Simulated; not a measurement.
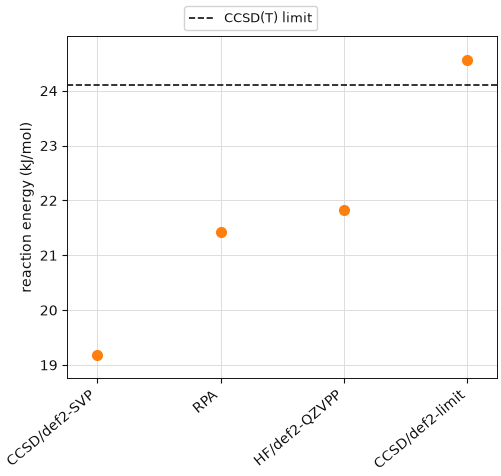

Electronic reaction energy of C₃H₇BF₂ (CC(C)B(F)F) + CH₅AlFN (C[NH][AlH][F]) → C₂H₇AlFN (C[N](C)[AlH][F]) + C₂H₅BF₂ (CCB(F)F) (SMILES in brackets) at several levels (functionals in def2-TZVPP unless a basis is named), isolated molecules at PBE0-D4 triple-zeta geometries, minima by their frequencies, no zero-point or thermal terms. The line is frozen-core CCSD(T) at the basis limit (MP2 extrapolated from triple and quadruple zeta, plus CCSD(T) less MP2 in a smaller set). RPA holds a correlation term that converges slowly with the basis, so part of the distance to the limit is basis error. The distance of CCSD/def2-SVP to the limit includes basis error.

Question: What do zero-point energy and temperature add?

Answer: Zero-point change −0.8 kJ/mol; at 298.15 K and 1 bar the CCSD(T) limit plus thermal terms gives an enthalpy of reaction of 23.0 and a free energy of 24.8 kJ/mol (harmonic PBE0-D4 modes, ideal gas).

Question: Give the values.

Answer:
```
          level  kJ/mol  less CCSD(T) limit
  CCSD/def2-SVP    19.2                −4.9
            RPA    21.4                −2.7
  HF/def2-QZVPP    21.8                −2.3
CCSD/def2-limit    24.6                 0.5
  CCSD(T) limit    24.1                 0.0
```

Note: one conformer of each flexible molecule.
